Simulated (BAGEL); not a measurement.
# C6H12 (1-hexene): B3LYP/6-31G(d) (density fitting with cc-pvqz-jkfit, spherical functions)

What is the energy change on altering one bond length of C6H12 (1-hexene) at B3LYP/6-31G* (density fitting with cc-pvqz-jkfit, spherical functions)? 

The results are computed with BAGEL 1.2.2.

3 further runs of the same task are left out: 3 set aside as unsound or not needed. Runs told in other sessions of the task aren't counted.

## (1) The system as given

C6H12: 18 atoms, total charge 0, spin state singlet. SMILES: `C=CCCCC`. The shape is that of a PBE0-D4/def2-TZVP optimisation. This is one conformer, not always the lowest.

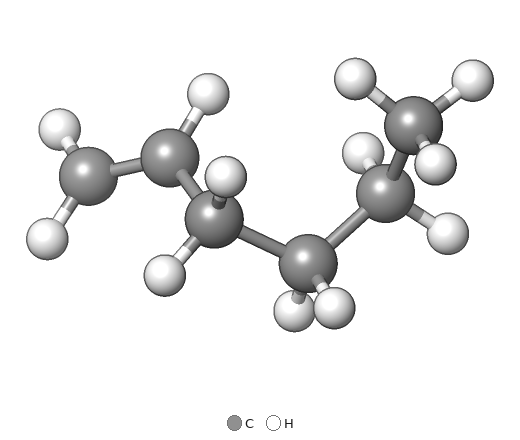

The structure, seen from a chosen angle (carbon grey, hydrogen white).

## (2) A single-point energy at B3LYP/6-31G(d) (density fitting with cc-pvqz-jkfit, spherical functions)

File input.json:

```json
{ "bagel" : [

{
  "title" : "molecule",
  "basis" : "6-31gs.json",
  "df_basis" : "cc-pvqz-jkfit",
  "angstrom" : "true",
  "geometry" : [
    { "atom" : "C", "xyz" : [    0.557260,   -2.464680,   -1.410260 ] },
    { "atom" : "C", "xyz" : [    0.256910,   -1.557210,   -0.491470 ] },
    { "atom" : "C", "xyz" : [    1.057370,   -0.329250,   -0.211220 ] },
    { "atom" : "C", "xyz" : [    0.323130,    0.973080,   -0.541800 ] },
    { "atom" : "C", "xyz" : [   -0.989470,    1.187860,    0.202760 ] },
    { "atom" : "C", "xyz" : [   -0.845170,    1.224200,    1.715550 ] },
    { "atom" : "H", "xyz" : [   -0.065590,   -3.336430,   -1.575290 ] },
    { "atom" : "H", "xyz" : [    1.443620,   -2.368500,   -2.030700 ] },
    { "atom" : "H", "xyz" : [   -0.640990,   -1.700710,    0.106950 ] },
    { "atom" : "H", "xyz" : [    1.345430,   -0.320820,    0.846750 ] },
    { "atom" : "H", "xyz" : [    1.988200,   -0.368130,   -0.784830 ] },
    { "atom" : "H", "xyz" : [    0.995820,    1.811240,   -0.325440 ] },
    { "atom" : "H", "xyz" : [    0.130050,    0.999120,   -1.619240 ] },
    { "atom" : "H", "xyz" : [   -1.426830,    2.131340,   -0.139440 ] },
    { "atom" : "H", "xyz" : [   -1.706150,    0.409590,   -0.080020 ] },
    { "atom" : "H", "xyz" : [   -1.797970,    1.454720,    2.197410 ] },
    { "atom" : "H", "xyz" : [   -0.124150,    1.987240,    2.023900 ] },
    { "atom" : "H", "xyz" : [   -0.501450,    0.267350,    2.116390 ] }
  ]
},
{ "title" : "ks", "xc_func" : "b3lyp" },
{ "title" : "print", "file" : "orbitals.molden", "orbitals" : "true" }

]}
```

The basis set 6-31G* is read from a file made from the Basis Set Exchange's data (not shown).

The run is started by

```
$ BAGEL_NUM_THREADS=1 BAGEL input.json > input.out
```

Output:

```text
* using 1 threads per process

  ===============================================================
  ===============================================================

  *** Geometry ***

  { "atom" : "C", "xyz" : [      1.053069,     -4.657570,     -2.665005 ] },
  { "atom" : "C", "xyz" : [      0.485490,     -2.942700,     -0.928744 ] },
  { "atom" : "C", "xyz" : [      1.998140,     -0.622192,     -0.399148 ] },
  { "atom" : "C", "xyz" : [      0.610627,      1.838855,     -1.023854 ] },
  { "atom" : "C", "xyz" : [     -1.869827,      2.244730,      0.383161 ] },
  { "atom" : "C", "xyz" : [     -1.597140,      2.313403,      3.241920 ] },
  { "atom" : "H", "xyz" : [     -0.123947,     -6.304939,     -2.976867 ] },
  { "atom" : "H", "xyz" : [      2.728046,     -4.475816,     -3.837467 ] },
  { "atom" : "H", "xyz" : [     -1.211296,     -3.213876,      0.202106 ] },
  { "atom" : "H", "xyz" : [      2.542494,     -0.606262,      1.600126 ] },
  { "atom" : "H", "xyz" : [      3.757153,     -0.695665,     -1.483114 ] },
  { "atom" : "H", "xyz" : [      1.881827,      3.422748,     -0.614992 ] },
  { "atom" : "H", "xyz" : [      0.245759,      1.888063,     -3.059920 ] },
  { "atom" : "H", "xyz" : [     -2.696318,      4.027649,     -0.263503 ] },
  { "atom" : "H", "xyz" : [     -3.224156,      0.774013,     -0.151216 ] },
  { "atom" : "H", "xyz" : [     -3.397671,      2.749022,      4.152503 ] },
  { "atom" : "H", "xyz" : [     -0.234609,      3.755339,      3.824617 ] },
  { "atom" : "H", "xyz" : [     -0.947603,      0.505218,      3.999397 ] },

  Number of auxiliary basis functions:     1248

  Since a DF basis is specified, we compute 2- and 3-index integrals:
    o Being stored without compression. Storage requirement is 0.116 GB

  Number of basis functions:      108
  Number of electrons      :       48

    * METHOD: MOLECULE                             2.37

  *** Kohn-Sham DFT ***

    * Removing 38323 points whose weight is below 1.00e-10
    * Grid points: 229985

  === Nuclear Repulsion ===
   236.3370635369

       - DIIS with orbital gradients will be used.

  === KS iteration (b3lyp / 6-31gs.json) ===
      0       -181.02705121          0.13718721           1.26
      1       -160.85828795          0.14210259           1.26
      2       -159.80895066          0.21856734           1.23
      3       -201.99494609          0.12511276           1.24
      4       -224.99653925          0.07900856           1.22
      5       -208.98292489          0.12820155           1.19
      6       -235.67502456          0.01432825           1.22
      7       -235.61188575          0.01662467           1.21
      8       -235.83713935          0.00209101           1.25
      9       -235.83912202          0.00144216           1.27
     10       -235.84085831          0.00037322           1.25
     11       -235.84094717          0.00018177           1.21
     12       -235.84097588          0.00001942           1.22
     13       -235.84097618          0.00000484           1.28
     14       -235.84097619          0.00000120           1.31
     15       -235.84097619          0.00000042           1.29
     16       -235.84097619          0.00000018           1.29
     17       -235.84097619          0.00000011           1.24
     18       -235.84097619          0.00000003           1.21
     19       -235.84097619          0.00000001           1.21
    * SCF iteration converged.

    * Permanent dipole moment:
           (    0.024829,    -0.129361,    -0.059340) a.u.

    * METHOD: KS                                  27.10

    * METHOD: PRINT                                0.02

  ===============================================================
```

Wall time 30 s (1 thread of Arm Neoverse V2, shared host); peak memory 1.1 GiB.

## (3) The distorted shape, same level

File calc.json:

```json
{ "bagel": [

{
  "title": "molecule",
  "basis": "6-31gs.json",
  "df_basis": "cc-pvqz-jkfit",
  "angstrom": "true",
  "geometry": [
    { "atom": "C", "xyz": [    0.413224,   -2.468895,   -1.939268 ] },
    { "atom": "C", "xyz": [    0.112874,   -1.561425,   -1.020478 ] },
    { "atom": "C", "xyz": [    0.913334,   -0.333465,   -0.740228 ] },
    { "atom": "C", "xyz": [    0.179094,    0.968865,   -1.070808 ] },
    { "atom": "C", "xyz": [   -1.133506,    1.183645,   -0.326248 ] },
    { "atom": "C", "xyz": [   -0.989206,    1.219985,    1.186542 ] },
    { "atom": "H", "xyz": [   -0.209626,   -3.340645,   -2.104298 ] },
    { "atom": "H", "xyz": [    1.299584,   -2.372715,   -2.559708 ] },
    { "atom": "H", "xyz": [   -0.785026,   -1.704925,   -0.422058 ] },
    { "atom": "H", "xyz": [    1.345430,   -0.320820,    0.846750 ] },
    { "atom": "H", "xyz": [    1.844164,   -0.372345,   -1.313838 ] },
    { "atom": "H", "xyz": [    0.851784,    1.807025,   -0.854448 ] },
    { "atom": "H", "xyz": [   -0.013986,    0.994905,   -2.148248 ] },
    { "atom": "H", "xyz": [   -1.570866,    2.127125,   -0.668448 ] },
    { "atom": "H", "xyz": [   -1.850186,    0.405375,   -0.609028 ] },
    { "atom": "H", "xyz": [   -1.942006,    1.450505,    1.668402 ] },
    { "atom": "H", "xyz": [   -0.268186,    1.983025,    1.494892 ] },
    { "atom": "H", "xyz": [   -0.645486,    0.263135,    1.587382 ] }
  ]
},
{ "title": "ks", "xc_func": "b3lyp" },
{ "title": "print", "file": "orbitals.molden", "orbitals": "true" }

]}
```

The basis set 6-31G* is read from a file made from the Basis Set Exchange's data (not shown).

The run is started by

```
$ BAGEL_NUM_THREADS=1 BAGEL calc.json > calc.out
```

Output:

```text
* using 1 threads per process

  ===============================================================
  ===============================================================

  *** Geometry ***

  { "atom" : "C", "xyz" : [      0.780880,     -4.665535,     -3.664685 ] },
  { "atom" : "C", "xyz" : [      0.213301,     -2.950666,     -1.928424 ] },
  { "atom" : "C", "xyz" : [      1.725951,     -0.630158,     -1.398828 ] },
  { "atom" : "C", "xyz" : [      0.338439,      1.830890,     -2.023534 ] },
  { "atom" : "C", "xyz" : [     -2.142016,      2.236765,     -0.616519 ] },
  { "atom" : "C", "xyz" : [     -1.869328,      2.305438,      2.242239 ] },
  { "atom" : "H", "xyz" : [     -0.396136,     -6.312904,     -3.976547 ] },
  { "atom" : "H", "xyz" : [      2.455858,     -4.483782,     -4.837147 ] },
  { "atom" : "H", "xyz" : [     -1.483484,     -3.221841,     -0.797574 ] },
  { "atom" : "H", "xyz" : [      2.542494,     -0.606262,      1.600126 ] },
  { "atom" : "H", "xyz" : [      3.484965,     -0.703630,     -2.482794 ] },
  { "atom" : "H", "xyz" : [      1.609638,      3.414782,     -1.614673 ] },
  { "atom" : "H", "xyz" : [     -0.026430,      1.880098,     -4.059600 ] },
  { "atom" : "H", "xyz" : [     -2.968507,      4.019684,     -1.263184 ] },
  { "atom" : "H", "xyz" : [     -3.496345,      0.766048,     -1.150896 ] },
  { "atom" : "H", "xyz" : [     -3.669859,      2.741057,      3.152823 ] },
  { "atom" : "H", "xyz" : [     -0.506798,      3.747374,      2.824936 ] },
  { "atom" : "H", "xyz" : [     -1.219792,      0.497253,      2.999717 ] },

  Number of auxiliary basis functions:     1248

  Since a DF basis is specified, we compute 2- and 3-index integrals:
    o Being stored without compression. Storage requirement is 0.116 GB

  Number of basis functions:      108
  Number of electrons      :       48

    * METHOD: MOLECULE                             2.34

  *** Kohn-Sham DFT ***

    * Removing 37713 points whose weight is below 1.00e-10
    * Grid points: 230595

  === Nuclear Repulsion ===
   234.4902636141

       - DIIS with orbital gradients will be used.

  === KS iteration (b3lyp / 6-31gs.json) ===
      0       -180.23277699          0.13566330           1.25
      1       -162.19297055          0.14205721           1.22
      2       -160.25806599          0.20903564           1.19
      3       -205.19568747          0.11680965           1.21
      4       -228.40393300          0.06977918           1.20
      5       -219.60963057          0.08629638           1.24
      6       -233.10795630          0.03787845           1.21
      7       -235.22080853          0.02502794           1.22
      8       -235.71061005          0.00817650           1.21
      9       -235.73635733          0.00636094           1.16
     10       -235.77009854          0.00116888           1.17
     11       -235.77137983          0.00053274           1.22
     12       -235.77157736          0.00026337           1.23
     13       -235.77161779          0.00016102           1.21
     14       -235.77163694          0.00004035           1.23
     15       -235.77163803          0.00001499           1.21
     16       -235.77163821          0.00000499           1.22
     17       -235.77163822          0.00000273           1.22
     18       -235.77163823          0.00000082           1.19
     19       -235.77163823          0.00000039           1.22
     20       -235.77163823          0.00000012           1.21
     21       -235.77163823          0.00000011           1.18
     22       -235.77163823          0.00000002           1.24
     23       -235.77163823          0.00000001           1.22
    * SCF iteration converged.

    * Permanent dipole moment:
           (    0.135070,    -0.084444,     0.247813) a.u.

    * METHOD: KS                                  31.33

    * METHOD: PRINT                                0.02

  ===============================================================
```

Wall time 34 s (1 thread of Arm Neoverse V2, shared host); peak memory 1.1 GiB.

## (4) Results

Level: B3LYP/6-31G* (density fitting with cc-pvqz-jkfit, spherical functions).

| quantity | value |
| --- | --- |
| first shape: total energy | -235.84098 Eh |
| first shape: dipole moment | 0.37 D |
| first shape: HOMO energy | -6.79 eV |
| first shape: LUMO energy | 0.72 eV |
| first shape: HOMO–LUMO gap | 7.51 eV |
| distorted shape: total energy | -235.77164 Eh |
| distorted shape: dipole moment | 0.75 D |
| distorted shape: HOMO energy | -6.75 eV |
| distorted shape: LUMO energy | -0.32 eV |
| distorted shape: HOMO–LUMO gap | 6.43 eV |
| energy change with the C3–H10 bond stretched from 1.097 to 1.645 Å | 1.887 eV |

**Reading.** With the C3–H10 bond stretched from 1.097 to 1.645 Å the energy rises by 1.89 eV (182 kJ/mol). The first shape isn't relaxed at this level, so the change isn't measured from a minimum.
